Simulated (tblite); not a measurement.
**Geometry relaxation, with input and output: C$_{4}$H$_{4}$F$_{3}$OS (part 1 of 2)**

The run: geometry relaxation of C$_{4}$H$_{4}$F$_{3}$OS, multiplicity 2. Method and program: GFN2-xTB geometry optimisation, gas phase (tblite 0.8.0).

It belongs to a series of runs on one base structure; here: H removed from sp3 C.

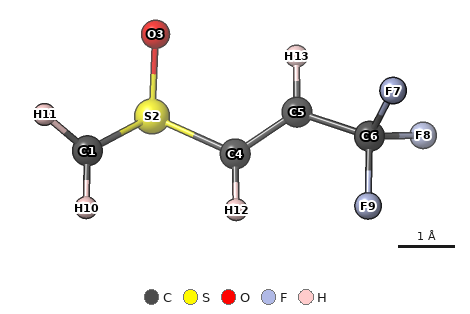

**Figure 1.** The starting structure (ball-and-stick view, seen at a tilt; atoms are numbered from 1 in the order of the input).

## Input file
```
{"job": {"kind": "relax", "xc": "GFN2-xTB", "basis": "xTB"}, "charge": 0, "multiplicity": 2}
C     -2.736900    -0.632000    -0.111900
S     -1.687900     0.723300    -0.582600
O     -1.729900     1.671300     0.582800
C     -0.104600    -0.102600    -0.480200
C      0.945200     0.552400     0.044300
C      2.309200    -0.001300     0.178800
F      2.719800     0.005100     1.469900
F      3.222300     0.730600    -0.517400
F      2.411200    -1.283200    -0.260300
H     -2.662000    -1.619300    -0.539900
H     -3.537700    -0.485400     0.616500
H      0.013000    -1.133500    -0.822800
H      0.833900     1.575000     0.405100
```

The first line tells a small driver script what to run in tblite; the rest is the geometry in Å.

Machine: 1 CPU thread, shared host.

Launched with:
```bash
OMP_NUM_THREADS=1 python <driver script> task.json out
```

## Log
```
step      E/eV     max force
  0    -869.88972    2.491
  1    -870.01548    1.156
  2    -870.04756    0.657
  3    -870.06801    0.450
  4    -870.08146    0.463
  5    -870.10271    0.519
  6    -870.12401    0.470
  7    -870.13234    0.219
  8    -870.13682    0.191
  9    -870.14052    0.149
 10    -870.14293    0.143
 11    -870.14464    0.121
 12    -870.14600    0.092
 13    -870.14729    0.107
 14    -870.14860    0.131
 15    -870.14992    0.124
 16    -870.15115    0.097
 17    -870.15222    0.084
 18    -870.15320    0.102
 19    -870.15422    0.115
 20    -870.15526    0.105
 21    -870.15627    0.081
 22    -870.15734    0.104
 23    -870.15872    0.127
 24    -870.16048    0.143
 25    -870.16221    0.109
 26    -870.16351    0.108
 27    -870.16451    0.102
 28    -870.16543    0.089
 29    -870.16627    0.081
 30    -870.16695    0.076
 31    -870.16746    0.063
 32    -870.16793    0.067
 33    -870.16845    0.078
 34    -870.16902    0.087
 35    -870.16967    0.092
 36    -870.17045    0.084
 37    -870.17136    0.083
 38    -870.17226    0.085
 39    -870.17313    0.079
 40    -870.17399    0.097
 41    -870.17493    0.085
 42    -870.17581    0.086
 43    -870.17648    0.086
 44    -870.17688    0.055
 45    -870.17721    0.050
 46    -870.17750    0.041
 47    -870.17773    0.039
 48    -870.17787    0.040
 49    -870.17806    0.038
 50    -870.17832    0.042
 51    -870.17865    0.046
 52    -870.17901    0.052
 53    -870.17936    0.063
 54    -870.17966    0.068
 55    -870.17987    0.046
 56    -870.17998    0.023
 57    -870.18004    0.022
 58    -870.18010    0.032
 59    -870.18017    0.037
 60    -870.18026    0.030
 61    -870.18037    0.036
 62    -870.18053    0.041
 63    -870.18074    0.042
 64    -870.18095    0.047
 65    -870.18110    0.037
 66    -870.18118    0.041
 67    -870.18127    0.040
 68    -870.18141    0.050
 69    -870.18161    0.058
 70    -870.18183    0.047
 71    -870.18198    0.032
 72    -870.18206    0.033
 73    -870.18213    0.031
 74    -870.18223    0.026
 75    -870.18235    0.024
 76    -870.18246    0.028
 77    -870.18256    0.026
 78    -870.18265    0.023
 79    -870.18271    0.014
 80    -870.18274    0.009
```

## Trajectory as extended XYZ (Å, eV, eV/Å), 36 of the 81 frames kept, from step=0 to step=80
```
13
Properties=species:S:1:pos:R:3:forces:R:3 step=0 energy=-869.88972
C    -2.7369   -0.6320   -0.1119    0.1800  -0.0220   0.3530
S    -1.6879    0.7233   -0.5826   -1.3710   0.7890   1.9240
O    -1.7299    1.6713    0.5828    0.1720  -0.9740  -1.6930
C    -0.1046   -0.1026   -0.4802    1.7700  -0.3240   0.6000
C     0.9452    0.5524    0.0443   -1.4420   0.0240  -0.4820
C     2.3092   -0.0013    0.1788    0.7240  -0.3540   0.0580
F     2.7198    0.0051    1.4699   -0.0590  -0.0670  -0.5510
F     3.2223    0.7306   -0.5174   -0.4150  -0.4530   0.3390
F     2.4112   -1.2832   -0.2603    0.0620   0.6520   0.2120
H    -2.6620   -1.6193   -0.5399    0.1050   0.3320  -0.2070
H    -3.5377   -0.4854    0.6165    0.5330   0.2270  -0.4890
H     0.0130   -1.1335   -0.8228   -0.2590   0.4250  -0.0320
H     0.8339    1.5750    0.4051    0.0000  -0.2560  -0.0330
13
Properties=species:S:1:pos:R:3:forces:R:3 step=2 energy=-870.04756
C    -2.7296   -0.6327   -0.1021    0.2980  -0.1240   0.2900
S    -1.7202    0.7253   -0.5527   -0.3320  -0.5670  -0.0170
O    -1.7268    1.6619    0.5578   -0.0290   0.3210   0.0360
C    -0.0803   -0.1177   -0.4724    0.1680   0.2960   0.3200
C     0.9323    0.5601    0.0410   -0.0670  -0.3100  -0.1700
C     2.3189   -0.0061    0.1794   -0.2110   0.1350   0.0070
F     2.7192    0.0032    1.4583    0.0780  -0.0590  -0.0010
F     3.2136    0.7202   -0.5101    0.0250  -0.0830   0.0020
F     2.4137   -1.2697   -0.2558    0.0710   0.0380   0.0090
H    -2.6591   -1.6095   -0.5464    0.0820   0.2690  -0.2480
H    -3.5256   -0.4791    0.6052    0.0960   0.1800  -0.1120
H     0.0067   -1.1242   -0.8244   -0.0850  -0.2060  -0.1890
H     0.8329    1.5687    0.4043   -0.0950   0.1100   0.0720
13
Properties=species:S:1:pos:R:3:forces:R:3 step=5 energy=-870.10271
C    -2.6949   -0.6534   -0.0562    0.1140  -0.2000   0.3640
S    -1.7474    0.6881   -0.5311    0.4720   0.1620  -0.1430
O    -1.7344    1.6817    0.5348   -0.1390   0.1000  -0.0760
C    -0.0806   -0.1225   -0.4553   -0.1140  -0.1330  -0.1030
C     0.9328    0.5590    0.0384   -0.1410   0.0240   0.0690
C     2.3110   -0.0004    0.1809    0.1950  -0.0910  -0.0130
F     2.7257   -0.0026    1.4559   -0.0240   0.0270   0.0450
F     3.2142    0.7114   -0.5095    0.0370   0.0900  -0.0420
F     2.4206   -1.2634   -0.2542   -0.0580  -0.0610  -0.0250
H    -2.6490   -1.5805   -0.5831   -0.0260  -0.0140  -0.2330
H    -3.5176   -0.4566    0.5935   -0.2090  -0.0040   0.1110
H    -0.0065   -1.1301   -0.8413   -0.0430   0.1410   0.0290
H     0.8216    1.5697    0.4094   -0.0630  -0.0420   0.0190
13
Properties=species:S:1:pos:R:3:forces:R:3 step=7 energy=-870.13234
C    -2.6581   -0.6857    0.0056    0.0540  -0.0010   0.0980
S    -1.7379    0.6696   -0.5188    0.1190   0.0440  -0.1790
O    -1.7500    1.7023    0.5064   -0.0180   0.1040  -0.0060
C    -0.0889   -0.1298   -0.4466    0.0920  -0.0520  -0.0930
C     0.9254    0.5568    0.0405    0.1180  -0.0230   0.1300
C     2.3142   -0.0001    0.1814    0.0670  -0.0500  -0.0400
F     2.7299   -0.0055    1.4579   -0.0580   0.0550  -0.0590
F     3.2183    0.7111   -0.5125   -0.0560   0.0530   0.0340
F     2.4225   -1.2639   -0.2553   -0.0710  -0.0090  -0.0110
H    -2.6430   -1.5544   -0.6277   -0.1440   0.0820   0.0570
H    -3.5243   -0.4390    0.5905   -0.0530  -0.2060  -0.0140
H    -0.0200   -1.1290   -0.8544   -0.0130   0.1300   0.0790
H     0.8075    1.5680    0.4153   -0.0380  -0.1290   0.0040
13
Properties=species:S:1:pos:R:3:forces:R:3 step=9 energy=-870.14052
C    -2.6496   -0.6892    0.0189    0.0710   0.1010  -0.0320
S    -1.7284    0.6720   -0.5249   -0.1280  -0.0260   0.0560
O    -1.7530    1.7091    0.4992    0.0510   0.0270  -0.1250
C    -0.0841   -0.1293   -0.4494    0.0630   0.1090   0.0270
C     0.9289    0.5526    0.0468    0.0450  -0.0560   0.0030
C     2.3177   -0.0025    0.1795   -0.0500   0.0180   0.0130
F     2.7277   -0.0027    1.4562    0.0240   0.0050   0.0050
F     3.2167    0.7151   -0.5119   -0.0140   0.0130  -0.0030
F     2.4186   -1.2657   -0.2566    0.0010  -0.0100  -0.0200
H    -2.6511   -1.5469   -0.6304   -0.0990   0.0580   0.0550
H    -3.5291   -0.4494    0.5902    0.0350  -0.1430  -0.0210
H    -0.0220   -1.1238   -0.8523    0.0110  -0.0610  -0.0160
H     0.8033    1.5612    0.4170   -0.0090  -0.0340   0.0580
13
Properties=species:S:1:pos:R:3:forces:R:3 step=11 energy=-870.14464
C    -2.6414   -0.6866    0.0257   -0.0360  -0.0100  -0.0330
S    -1.7290    0.6721   -0.5272   -0.0550   0.0000   0.0370
O    -1.7519    1.7162    0.4887    0.0500   0.0440  -0.1010
C    -0.0793   -0.1261   -0.4511   -0.0540   0.0120  -0.0010
C     0.9333    0.5490    0.0513   -0.0670   0.0130  -0.0390
C     2.3185   -0.0036    0.1793   -0.0120   0.0120   0.0310
F     2.7279   -0.0008    1.4553    0.0640  -0.0300   0.0340
F     3.2145    0.7180   -0.5116    0.0060  -0.0130  -0.0200
F     2.4165   -1.2668   -0.2585    0.0400   0.0100  -0.0070
H    -2.6616   -1.5392   -0.6292   -0.0210   0.0250   0.0080
H    -3.5299   -0.4639    0.5892    0.0460  -0.0490   0.0310
H    -0.0227   -1.1225   -0.8514    0.0190  -0.0450  -0.0270
H     0.8006    1.5549    0.4218    0.0200   0.0290   0.0860
13
Properties=species:S:1:pos:R:3:forces:R:3 step=14 energy=-870.14860
C    -2.6361   -0.6885    0.0343   -0.0570  -0.0210   0.0050
S    -1.7349    0.6695   -0.5285    0.0500   0.0160  -0.1030
O    -1.7457    1.7328    0.4651    0.0090   0.0340  -0.0130
C    -0.0822   -0.1253   -0.4531   -0.0100  -0.0520  -0.0110
C     0.9300    0.5484    0.0532   -0.0070   0.0180   0.0510
C     2.3183   -0.0034    0.1822    0.0080  -0.0060  -0.0120
F     2.7362   -0.0034    1.4570    0.0020  -0.0130  -0.0350
F     3.2124    0.7186   -0.5130   -0.0230  -0.0010   0.0120
F     2.4198   -1.2654   -0.2604    0.0110   0.0200   0.0180
H    -2.6728   -1.5281   -0.6328    0.0360  -0.0580  -0.0610
H    -3.5266   -0.4817    0.5948   -0.0320   0.0300   0.1230
H    -0.0221   -1.1242   -0.8547    0.0080   0.0530  -0.0050
H     0.7994    1.5513    0.4381    0.0060  -0.0200   0.0310
13
Properties=species:S:1:pos:R:3:forces:R:3 step=16 energy=-870.15115
C    -2.6402   -0.6893    0.0351   -0.0140   0.0390  -0.0160
S    -1.7361    0.6710   -0.5366   -0.0070  -0.0300  -0.0510
O    -1.7388    1.7449    0.4467   -0.0170  -0.0330  -0.0290
C    -0.0850   -0.1258   -0.4549    0.0590   0.0200   0.0390
C     0.9256    0.5482    0.0573    0.0500  -0.0400   0.0730
C     2.3176   -0.0031    0.1839   -0.0100  -0.0070  -0.0200
F     2.7429   -0.0066    1.4563   -0.0330   0.0120  -0.0330
F     3.2093    0.7192   -0.5137   -0.0310   0.0330   0.0080
F     2.4235   -1.2634   -0.2605   -0.0240  -0.0160   0.0030
H    -2.6781   -1.5266   -0.6369    0.0330  -0.0190  -0.0280
H    -3.5255   -0.4931    0.6099    0.0170   0.0460   0.0820
H    -0.0196   -1.1232   -0.8575    0.0010   0.0380  -0.0220
H     0.8001    1.5483    0.4531   -0.0250  -0.0430  -0.0060
13
Properties=species:S:1:pos:R:3:forces:R:3 step=18 energy=-870.15320
C    -2.6467   -0.6869    0.0320    0.0130   0.0340  -0.0360
S    -1.7365    0.6714   -0.5468   -0.0210  -0.0480   0.0310
O    -1.7346    1.7507    0.4316   -0.0420  -0.0550  -0.0500
C    -0.0838   -0.1252   -0.4543    0.0210   0.0300   0.0350
C     0.9250    0.5457    0.0651    0.0120  -0.0430   0.0230
C     2.3169   -0.0036    0.1840   -0.0010  -0.0100   0.0060
F     2.7459   -0.0082    1.4541   -0.0100   0.0130   0.0230
F     3.2049    0.7222   -0.5139   -0.0210   0.0360  -0.0150
F     2.4245   -1.2632   -0.2606   -0.0260  -0.0310  -0.0230
H    -2.6798   -1.5277   -0.6400    0.0040   0.0530   0.0380
H    -3.5229   -0.4987    0.6276    0.0950   0.0380   0.0000
H    -0.0169   -1.1196   -0.8608    0.0080  -0.0020  -0.0390
H     0.7996    1.5435    0.4642   -0.0320  -0.0160   0.0060
13
Properties=species:S:1:pos:R:3:forces:R:3 step=21 energy=-870.15627
C    -2.6481   -0.6835    0.0318    0.0500  -0.0040  -0.0020
S    -1.7377    0.6626   -0.5589    0.0550   0.0350  -0.0230
O    -1.7375    1.7571    0.4002   -0.0620   0.0070   0.0160
C    -0.0817   -0.1257   -0.4498   -0.0420  -0.0550  -0.0430
C     0.9245    0.5384    0.0805   -0.0530   0.0230  -0.0300
C     2.3168   -0.0061    0.1855   -0.0060   0.0040   0.0300
F     2.7503   -0.0097    1.4536    0.0390  -0.0170   0.0220
F     3.1945    0.7302   -0.5160   -0.0200  -0.0240  -0.0010
F     2.4233   -1.2651   -0.2636    0.0110   0.0300  -0.0070
H    -2.6823   -1.5185   -0.6448   -0.0480  -0.0080   0.0450
H    -3.5057   -0.4995    0.6531    0.0640   0.0300  -0.0170
H    -0.0133   -1.1130   -0.8727    0.0230  -0.0220  -0.0250
H     0.7924    1.5332    0.4833   -0.0100   0.0020   0.0360
13
Properties=species:S:1:pos:R:3:forces:R:3 step=23 energy=-870.15872
C    -2.6427   -0.6804    0.0327    0.0640  -0.0120   0.0310
S    -1.7352    0.6570   -0.5706    0.0220   0.0820  -0.0950
O    -1.7460    1.7640    0.3723   -0.0300   0.0380   0.0620
C    -0.0830   -0.1297   -0.4490    0.0200  -0.0360  -0.0560
C     0.9191    0.5330    0.0909   -0.0040   0.0170   0.0050
C     2.3154   -0.0076    0.1899   -0.0340   0.0190   0.0080
F     2.7583   -0.0126    1.4556    0.0190  -0.0230  -0.0390
F     3.1835    0.7351   -0.5181   -0.0190  -0.0340   0.0290
F     2.4233   -1.2642   -0.2672    0.0150   0.0490   0.0280
H    -2.6900   -1.5100   -0.6453   -0.0590  -0.1000  -0.0010
H    -3.4834   -0.4976    0.6733    0.0010   0.0440   0.0170
H    -0.0082   -1.1104   -0.8865    0.0170  -0.0180  -0.0090
H     0.7844    1.5240    0.5042   -0.0140  -0.0260   0.0200
13
Properties=species:S:1:pos:R:3:forces:R:3 step=25 energy=-870.16221
C    -2.6335   -0.6735    0.0289    0.0330  -0.0480   0.0200
S    -1.7297    0.6578   -0.5950   -0.0790   0.0500  -0.0560
O    -1.7610    1.7719    0.3394    0.0450   0.0200   0.0360
C    -0.0826   -0.1362   -0.4529    0.0630   0.0590  -0.0510
C     0.9105    0.5253    0.1059    0.0420  -0.0260   0.0400
C     2.3106   -0.0086    0.1972   -0.0200   0.0130  -0.0200
F     2.7708   -0.0182    1.4566   -0.0170  -0.0110  -0.0510
F     3.1657    0.7406   -0.5193    0.0100   0.0130   0.0300
F     2.4235   -1.2602   -0.2706   -0.0020  -0.0010   0.0420
H    -2.7062   -1.5084   -0.6399   -0.0430  -0.0960  -0.0070
H    -3.4471   -0.4903    0.7035    0.0020   0.0590   0.0100
H     0.0026   -1.1090   -0.9070    0.0010   0.0030   0.0060
H     0.7721    1.5091    0.5354   -0.0340  -0.0360  -0.0010
13
Properties=species:S:1:pos:R:3:forces:R:3 step=27 energy=-870.16451
C    -2.6276   -0.6709    0.0242    0.0020  -0.0670  -0.0220
S    -1.7296    0.6632   -0.6110   -0.0610  -0.0200   0.0500
O    -1.7684    1.7732    0.3301    0.0700  -0.0260  -0.0320
C    -0.0794   -0.1368   -0.4599   -0.0070   0.0840  -0.0580
C     0.9073    0.5204    0.1145   -0.0030  -0.0220   0.0070
C     2.3071   -0.0085    0.2004    0.0240  -0.0120  -0.0100
F     2.7758   -0.0215    1.4550   -0.0120   0.0030   0.0170
F     3.1568    0.7440   -0.5180    0.0270   0.0410   0.0020
F     2.4229   -1.2581   -0.2699   -0.0070  -0.0470   0.0130
H    -2.7177   -1.5166   -0.6329   -0.0150  -0.0030   0.0300
H    -3.4250   -0.4795    0.7172    0.0230   0.0440  -0.0080
H     0.0096   -1.1084   -0.9171   -0.0090   0.0320   0.0020
H     0.7638    1.5000    0.5496   -0.0330  -0.0060   0.0090
13
Properties=species:S:1:pos:R:3:forces:R:3 step=30 energy=-870.16695
C    -2.6202   -0.6759    0.0242   -0.0170   0.0130   0.0260
S    -1.7354    0.6618   -0.6237    0.0610  -0.0450   0.0070
O    -1.7669    1.7761    0.3122    0.0270  -0.0380  -0.0110
C    -0.0779   -0.1294   -0.4739   -0.0190   0.0010  -0.0230
C     0.9033    0.5141    0.1246   -0.0240   0.0290  -0.0470
C     2.3064   -0.0101    0.2030   -0.0080  -0.0050   0.0190
F     2.7807   -0.0248    1.4553   -0.0080   0.0100   0.0230
F     3.1498    0.7513   -0.5160   -0.0100  -0.0270   0.0150
F     2.4225   -1.2603   -0.2679    0.0120   0.0120  -0.0060
H    -2.7318   -1.5234   -0.6270   -0.0070   0.0160   0.0310
H    -3.4000   -0.4657    0.7321    0.0050  -0.0110  -0.0070
H     0.0144   -1.1019   -0.9290   -0.0140   0.0460  -0.0390
H     0.7508    1.4886    0.5682    0.0010   0.0000   0.0130
13
Properties=species:S:1:pos:R:3:forces:R:3 step=32 energy=-870.16793
C    -2.6157   -0.6765    0.0263    0.0050   0.0160   0.0340
S    -1.7340    0.6563   -0.6333    0.0200   0.0000  -0.0400
O    -1.7661    1.7774    0.2937    0.0230  -0.0160   0.0180
C    -0.0783   -0.1264   -0.4819    0.0320  -0.0210   0.0120
C     0.8988    0.5112    0.1298    0.0230   0.0190  -0.0150
C     2.3046   -0.0115    0.2068   -0.0340   0.0140   0.0050
F     2.7847   -0.0266    1.4574   -0.0360   0.0070  -0.0100
F     3.1425    0.7545   -0.5145   -0.0060  -0.0330   0.0220
F     2.4232   -1.2603   -0.2683    0.0060   0.0290   0.0110
H    -2.7418   -1.5228   -0.6222   -0.0080  -0.0110   0.0140
H    -3.3816   -0.4600    0.7457   -0.0280  -0.0110   0.0170
H     0.0172   -1.0949   -0.9420   -0.0030   0.0120  -0.0660
H     0.7421    1.4800    0.5849    0.0070  -0.0060  -0.0020
13
Properties=species:S:1:pos:R:3:forces:R:3 step=34 energy=-870.16902
C    -2.6110   -0.6763    0.0294    0.0120   0.0010   0.0190
S    -1.7305    0.6509   -0.6452   -0.0450   0.0300  -0.0120
O    -1.7624    1.7750    0.2781    0.0200   0.0150   0.0160
C    -0.0764   -0.1238   -0.4910    0.0340  -0.0300   0.0130
C     0.8953    0.5098    0.1327    0.0210  -0.0130   0.0210
C     2.3005   -0.0121    0.2111   -0.0020   0.0160  -0.0140
F     2.7848   -0.0274    1.4597   -0.0560   0.0060   0.0030
F     3.1352    0.7554   -0.5110    0.0300   0.0100  -0.0010
F     2.4240   -1.2586   -0.2675   -0.0170  -0.0010   0.0190
H    -2.7530   -1.5243   -0.6135   -0.0020  -0.0130   0.0090
H    -3.3645   -0.4534    0.7599   -0.0250  -0.0030   0.0180
H     0.0201   -1.0860   -0.9613    0.0250  -0.0260  -0.0790
H     0.7336    1.4713    0.6008    0.0040   0.0070  -0.0110
13
Properties=species:S:1:pos:R:3:forces:R:3 step=37 energy=-870.17136
C    -2.6048   -0.6796    0.0402   -0.0220   0.0040  -0.0140
S    -1.7298    0.6456   -0.6518   -0.0090   0.0050   0.0820
O    -1.7451    1.7653    0.2775   -0.0240   0.0560  -0.0100
C    -0.0701   -0.1224   -0.5070   -0.0490  -0.0260  -0.0540
C     0.8943    0.5117    0.1275   -0.0470  -0.0380  -0.0080
C     2.2959   -0.0097    0.2135    0.0490  -0.0060  -0.0090
F     2.7670   -0.0239    1.4664   -0.0190   0.0100   0.0380
F     3.1386    0.7531   -0.5030    0.0450   0.0350  -0.0070
F     2.4226   -1.2571   -0.2607   -0.0200  -0.0300   0.0040
H    -2.7641   -1.5315   -0.5951    0.0260   0.0160   0.0090
H    -3.3593   -0.4434    0.7673    0.0140  -0.0040   0.0130
H     0.0243   -1.0744   -0.9997    0.0710  -0.0130  -0.0270
H     0.7261    1.4667    0.6072   -0.0140  -0.0080  -0.0180
13
Properties=species:S:1:pos:R:3:forces:R:3 step=39 energy=-870.17313
C    -2.6025   -0.6810    0.0481   -0.0370   0.0230   0.0070
S    -1.7313    0.6429   -0.6507    0.0260  -0.0080   0.0440
O    -1.7349    1.7646    0.2762   -0.0380   0.0380  -0.0010
C    -0.0681   -0.1248   -0.5203   -0.0240   0.0120  -0.0450
C     0.8909    0.5096    0.1237   -0.0180  -0.0210  -0.0560
C     2.2955   -0.0077    0.2141   -0.0150  -0.0110   0.0090
F     2.7520   -0.0206    1.4733    0.0140   0.0140  -0.0070
F     3.1450    0.7537   -0.4978   -0.0060  -0.0200   0.0410
F     2.4201   -1.2578   -0.2553    0.0200   0.0050   0.0010
H    -2.7690   -1.5347   -0.5828    0.0370   0.0210   0.0000
H    -3.3559   -0.4380    0.7745    0.0170  -0.0120   0.0180
H     0.0334   -1.0684   -1.0304    0.0570   0.0240   0.0220
H     0.7203    1.4627    0.6098   -0.0330  -0.0640  -0.0320
```

Run time: the GFN2-xTB geometry optimisation behind this (13 atoms in its input) took 0.44 s (wall time) on one thread of Arm Neoverse V2, with a peak memory of 0.18 GiB. The machine was shared with other jobs.
